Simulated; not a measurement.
# Geometry relaxation of GeNH₃Cl₃F (part 1 of 2)

System: GeNH₃Cl₃F.
Method: RHF/def2-SVP.

The input holds or restrains some coordinates. It belongs to a series of runs on one base structure; here: pulled along the bonds that form and break, towards end B.

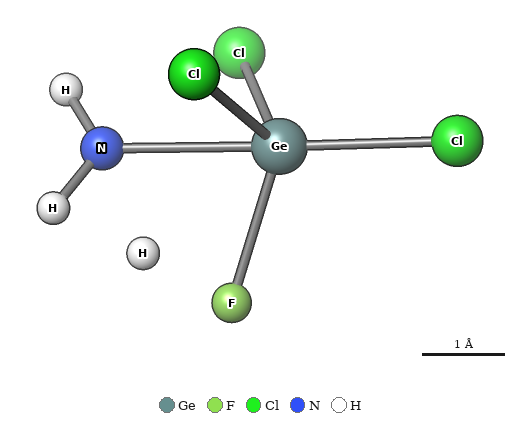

The starting structure (ball-and-stick view, seen at a tilt). Sticks mark near contacts. Bond lengths as drawn: Cl–Ge 2.22 Å, F–Ge 2.03 Å, Ge–N 2.21 Å and H–N 1.06 Å.

## The input
```yaml
crystal:
  periodic: [false, false, false]
  atoms:
    - { symbol: Ge, position_ang: [0.0, 0.0, 0.0] }
    - { symbol: F, position_ang: [0.0, 0.0, 2.03] }
    - { symbol: Cl, position_ang: [2.0935, 0.0, -0.7393] }
    - { symbol: Cl, position_ang: [-1.0456, 1.8115, -0.7393] }
    - { symbol: Cl, position_ang: [-1.0456, -1.8115, -0.7393] }
    - { symbol: "N", position_ang: [-2.0973, 0.0, 0.6969] }
    - { symbol: H, position_ang: [-2.8173, -0.6071, 0.2106] }
    - { symbol: H, position_ang: [-2.3831, 0.6071, 1.5174] }
    - { symbol: H, position_ang: [-1.2303, 0.0, 1.7808] }
basis:
  gaussian: { orbitals: def2-SVP }
hamiltonian:
  xc: hf
relax:
  f_tol: 0.15
  max_steps: 25
  restrain:
    - { distance: [0, 5], at: 1.91, k: 30.0 }
    - { distance: [8, 1], at: 0.92, k: 30.0 }
    - { distance: [0, 1], at: 2.88, k: 30.0 }
    - { distance: [8, 5], at: 2.26, k: 30.0 }
```

Run on 2 threads of Intel Xeon (Granite Rapids), 32 GiB of memory available, shared host.

Launched with:
```bash
dft run input.yaml --threads 2 --pin off --max-ram 3072MiB --backend cpu --events-out ev --progress --plain --runs-dir out
```

## Log
```
The last accepted step is kept in [file] (removed where the run ends without a failure and the disk answers)
Engine: dft, x86_64-unknown-linux-gnu
Functional definition: HF
  exchange = exact_x
  correlation = 0
1308 factors; integrals over basis functions are off by at most 3.7e-4 eV
mean field evaluation 1: about -98191.6805 eV, gradient 4.1e1 eV
mean field evaluation 2: about -98191.7696 eV, gradient 4.1e1 eV
mean field evaluation 4: about -98195.7830 eV, gradient 2.8e0 eV
mean field evaluation 8: about -98195.8174 eV, gradient 2.4e-1 eV
mean field -98195.81778234 eV, -3608.6297439852 hartree, gradient 3.7e-5 eV, S^2 0.000000; 0 other end points of the search recorded, 0 dependent functions left out
the calculation of the forces begins
reference -98195.81778234 eV, -3608.6297439852 hartree; 51, 51 occupied and 78, 78 virtual orbitals, 1308 factors
relax step   1: F+E_penalty+E_count = -98195.81778234 eV  Δ(F+E_penalty+E_count) = +0.000e0 eV  max|allowed force component| = 5.497e0 eV/Å  E_restraint = 25.28012487 eV  max|allowed force component, restraints' pulls added| = 2.545e1 eV/Å  Δτ_max = 0.0000 Å  (39 SCF iters, accepted)
  distance Ge 0 - N 5 = 2.2101 Å
  distance H 8 - F 1 = 1.2553 Å
  distance Ge 0 - F 1 = 2.0300 Å
  distance H 8 - N 5 = 1.3880 Å
these checks for a lower state are left out or cut short: starts, cluster_reference, orbital_swaps, neighbouring_geometries, increment
1308 factors; integrals over basis functions are off by at most 8.0e-4 eV
mean field evaluation 16: about -98195.9553 eV, gradient 1.7e-2 eV
mean field -98196.06393269 eV, -3608.6387898438 hartree, gradient 4.4e-5 eV, S^2 0.000000; 0 other end points of the search recorded, 0 dependent functions left out
[... from here on the field's lines of each further geometry are left out, up to the last ...]
relax step   2: F+E_penalty+E_count = -98196.06393269 eV  Δ(F+E_penalty+E_count) = -2.462e-1 eV  max|allowed force component| = 4.937e0 eV/Å  E_restraint = 11.73429878 eV  max|allowed force component, restraints' pulls added| = 1.937e1 eV/Å  Δτ_max = 0.1947 Å  (45 SCF iters, accepted)
relax step   3: F+E_penalty+E_count = -98196.76703014 eV  Δ(F+E_penalty+E_count) = -7.031e-1 eV  max|allowed force component| = 4.586e0 eV/Å  E_restraint = 3.86558800 eV  max|allowed force component, restraints' pulls added| = 9.804e0 eV/Å  Δτ_max = 0.1948 Å  (38 SCF iters, accepted)
relax step   4: F+E_penalty+E_count = -98198.20614886 eV  Δ(F+E_penalty+E_count) = -1.439e0 eV  max|allowed force component| = 2.374e0 eV/Å  E_restraint = 0.36350617 eV  max|allowed force component, restraints' pulls added| = 3.294e0 eV/Å  Δτ_max = 0.1948 Å  (36 SCF iters, accepted)
relax step   5: F+E_penalty+E_count = -98199.42089100 eV  Δ(F+E_penalty+E_count) = -1.215e0 eV  max|allowed force component| = 1.742e0 eV/Å  E_restraint = 0.02338110 eV  max|allowed force component, restraints' pulls added| = 1.264e0 eV/Å  Δτ_max = 0.1949 Å  (34 SCF iters, accepted)
relax step   6: F+E_penalty+E_count = -98200.03424101 eV  Δ(F+E_penalty+E_count) = -6.134e-1 eV  max|allowed force component| = 2.260e0 eV/Å  E_restraint = 0.03465307 eV  max|allowed force component, restraints' pulls added| = 3.107e0 eV/Å  Δτ_max = 0.1949 Å  (34 SCF iters, accepted)
relax step   7: F+E_penalty+E_count = -98200.46397510 eV  Δ(F+E_penalty+E_count) = -4.297e-1 eV  max|allowed force component| = 1.835e0 eV/Å  E_restraint = 0.04124590 eV  max|allowed force component, restraints' pulls added| = 1.835e0 eV/Å  Δτ_max = 0.1949 Å  (34 SCF iters, accepted)
relax step   8: F+E_penalty+E_count = -98200.77154237 eV  Δ(F+E_penalty+E_count) = -3.076e-1 eV  max|allowed force component| = 1.404e0 eV/Å  E_restraint = 0.04139287 eV  max|allowed force component, restraints' pulls added| = 1.404e0 eV/Å  Δτ_max = 0.1992 Å  (33 SCF iters, accepted)
relax step   9: F+E_penalty+E_count = -98200.94341096 eV  Δ(F+E_penalty+E_count) = -1.719e-1 eV  max|allowed force component| = 9.766e-1 eV/Å  E_restraint = 0.03591294 eV  max|allowed force component, restraints' pulls added| = 6.612e-1 eV/Å  Δτ_max = 0.1990 Å  (33 SCF iters, accepted)
relax step  10: F+E_penalty+E_count = -98201.02911337 eV  Δ(F+E_penalty+E_count) = -8.570e-2 eV  max|allowed force component| = 1.043e0 eV/Å  E_restraint = 0.03450656 eV  max|allowed force component, restraints' pulls added| = 3.831e-1 eV/Å  Δτ_max = 0.1992 Å  (33 SCF iters, accepted)
relax step  11: F+E_penalty+E_count = -98201.08468533 eV  Δ(F+E_penalty+E_count) = -5.557e-2 eV  max|allowed force component| = 1.199e0 eV/Å  E_restraint = 0.04568319 eV  max|allowed force component, restraints' pulls added| = 1.464e0 eV/Å  Δτ_max = 0.1952 Å  (33 SCF iters, accepted)
relax step  12: F+E_penalty+E_count = -98201.18539056 eV  Δ(F+E_penalty+E_count) = -1.007e-1 eV  max|allowed force component| = 1.026e0 eV/Å  E_restraint = 0.03442557 eV  max|allowed force component, restraints' pulls added| = 9.757e-1 eV/Å  Δτ_max = 0.2000 Å  (33 SCF iters, accepted)
relax step  13: F+E_penalty+E_count = -98201.25102038 eV  Δ(F+E_penalty+E_count) = -6.563e-2 eV  max|allowed force component| = 1.047e0 eV/Å  E_restraint = 0.03288173 eV  max|allowed force component, restraints' pulls added| = 1.165e0 eV/Å  Δτ_max = 0.1927 Å  (33 SCF iters, accepted)
relax step  14: F+E_penalty+E_count = -98201.28437657 eV  Δ(F+E_penalty+E_count) = -3.336e-2 eV  max|allowed force component| = 9.465e-1 eV/Å  E_restraint = 0.03162193 eV  max|allowed force component, restraints' pulls added| = 5.243e-1 eV/Å  Δτ_max = 0.1935 Å  (33 SCF iters, accepted)
the calculation of the forces begins
reference -98201.30597109 eV, -3608.8314312018 hartree; 51, 51 occupied and 78, 78 virtual orbitals, 1311 factors
relax step  15: F+E_penalty+E_count = -98201.30597109 eV  Δ(F+E_penalty+E_count) = -2.159e-2 eV  max|allowed force component| = 1.001e0 eV/Å  E_restraint = 0.03521873 eV  max|allowed force component, restraints' pulls added| = 1.357e-1 eV/Å  Δτ_max = 0.1114 Å  (33 SCF iters, accepted)
```

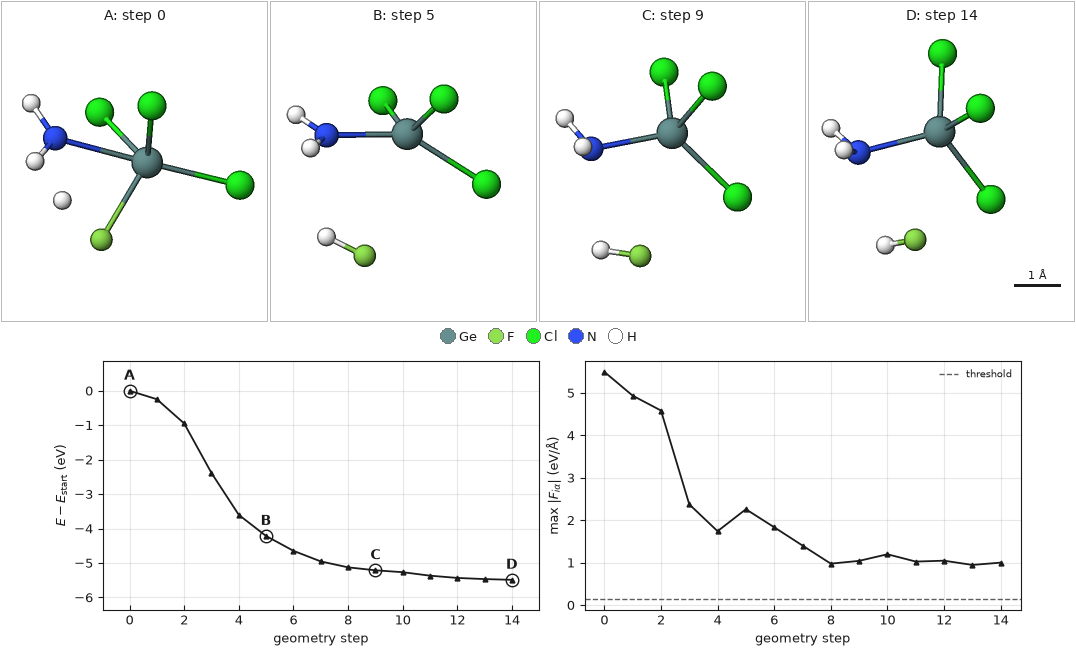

Frames of the restrained relaxation (ball-and-stick view, seen at a tilt) above the curves, on which the letters mark them (the first geometry is step 0 here and step 1 in the log).

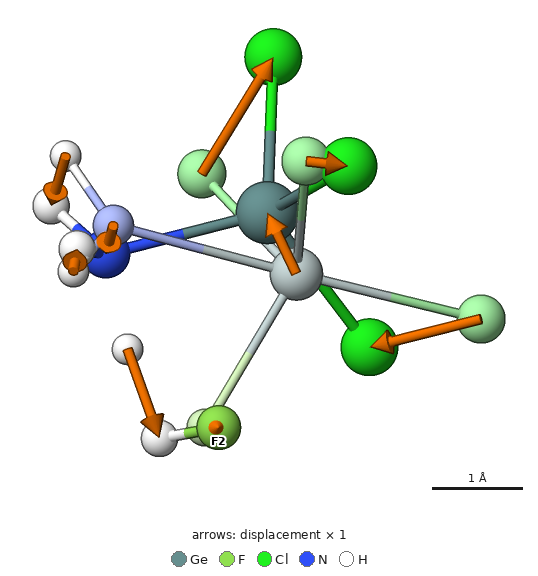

Start (faint) and end (solid) with the displacements as orange arrows, at true length (ball-and-stick view, seen at a tilt). The two geometries are laid on each other by the best rigid fit. Cl5 moves most after the best rigid fit: 1.56 Å. By element the largest moves are Cl 1.56 Å, F 1.13 Å, H 1.08 Å, Ge 0.76 Å, N 0.58 Å. Distances before and after: Ge1–F2 2.030 → 2.891 Å, Ge1–N6 2.210 → 1.864 Å, F2–H9 1.255 → 0.910 Å, Ge1–Cl3 2.220 → 2.128 Å. New bonds form: F2–H9 (1.26 → 0.91 Å). Bonds break: Ge1–F2 (2.03 → 2.89 Å). Among the angles that change: Cl3–Ge1–N6 178.9° → 112.9°, Cl4–Ge1–N6 70.0° → 112.4°, Cl5–Ge1–N6 70.0° → 106.8°. The energy falls by 5.488 eV in 14 geometry steps. Largest force component: 5.5 eV/Å at the start, 1 eV/Å at the end. (Atoms are counted from 1 in the order of the input.)

```
  distance Ge 0 - N 5 = 1.8638 Å
  distance H 8 - F 1 = 0.9103 Å
  distance Ge 0 - F 1 = 2.8909 Å
  distance H 8 - N 5 = 2.2587 Å
1311 factors; integrals over basis functions are off by at most 9.7e-4 eV
mean field -98201.30597109 eV, -3608.8314312018 hartree, gradient 2.6e-5 eV, S^2 0.000000; 1 other end points of the search recorded, 0 dependent functions left out
the calculation of the forces begins
reference -98201.30597109 eV, -3608.8314312018 hartree; 51, 51 occupied and 78, 78 virtual orbitals, 1311 factors
Total energy: -98201.30597109 eV, -3608.8314312018 hartree
Atom 0 at    -0.609721    -0.097018    -0.403738 Å, force    -1.000854    -0.307271     0.596980 eV/Å
Atom 1 at    -0.149012     1.066092     2.202495 Å, force    -0.041095    -0.092974     0.380391 eV/Å
Atom 2 at     1.311266    -0.833915     0.139599 Å, force     0.018344    -0.028280     0.022561 eV/Å
Atom 3 at    -0.503829     1.965597    -0.916379 Å, force    -0.003571     0.000081     0.009108 eV/Å
Atom 4 at    -1.180095    -1.183180    -2.168131 Å, force     0.001592    -0.015313    -0.005897 eV/Å
Atom 5 at    -1.910981    -0.442654     0.885090 Å, force     0.974360     0.200118    -0.794261 eV/Å
Atom 6 at    -2.571246    -1.144526     0.601891 Å, force     0.001833    -0.031216    -0.039744 eV/Å
Atom 7 at    -2.401388     0.383840     1.176242 Å, force    -0.039744     0.070728    -0.020059 eV/Å
Atom 8 at    -0.510693     0.285765     2.500731 Å, force     0.089134     0.204127    -0.149079 eV/Å
Dipole moment:    -0.560436    -0.217219     0.343624 e Å
```

## Trajectory as extended XYZ (Å, eV, eV/Å), 15 frames, from step=1 to step=15
```
9
Properties=species:S:1:pos:R:3:forces:R:3 step=1 energy=-98195.81778
Ge    0.0000    0.0000    0.0000   -3.4361   0.3276  -0.1857
F     0.0000    0.0000    2.0300   -0.0804   0.3265  -2.3584
Cl    2.0935    0.0000   -0.7393   -1.5946  -0.0461   1.0841
Cl   -1.0456    1.8115   -0.7393    2.6647   0.8352  -1.0092
Cl   -1.0456   -1.8115   -0.7393    2.4738  -0.7041  -0.9975
N    -2.0973    0.0000    0.6969    0.7944   0.5901   5.4973
H    -2.8173   -0.6071    0.2106    1.5078   1.0712   2.4478
H    -2.3831    0.6071    1.5174   -1.5817  -0.0053  -2.5193
H    -1.2303    0.0000    1.7808   -0.7479  -2.3952  -1.9592
```

Time and hardware: the run behind this (9 atoms in its input) took 32 s of wall time on 2 threads of Intel Xeon 6975P-C (Granite Rapids). The machine was shared, and the program was a development build.
